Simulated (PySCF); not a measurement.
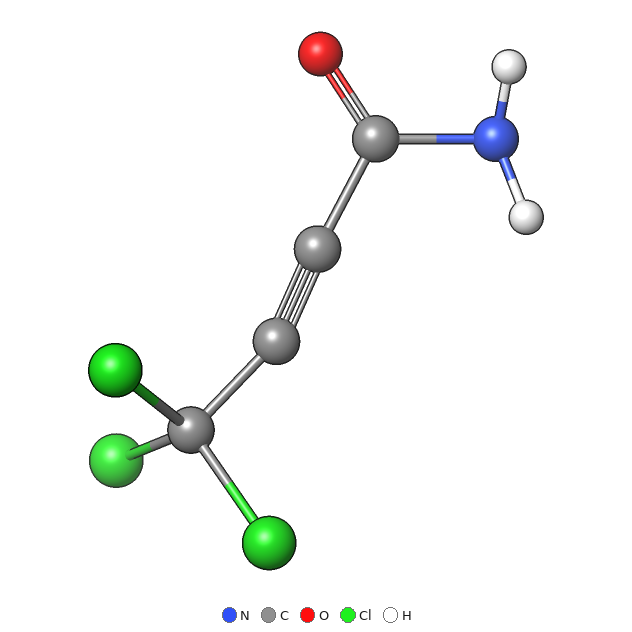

Rendered structure (ball-and-stick style).

Geometry: a frame of a GFN2-xTB molecular-dynamics simulation, not a minimum.

What does the picture show?

The molecule is C₄H₂Cl₃NO. As SMILES it reads `NC(=O)C#CC(Cl)(Cl)Cl`. It has no ring. Among its groups: amide, alkyne, C–Cl bond. Coordination, clear cases only: 1 C trigonal planar; 1 C linear; 1 C tetrahedral.

Time and hardware: the PBE0/pcSseg-1 NMR shielding run behind this (11 atoms in its input) took 63 s on one thread (processor not recorded).
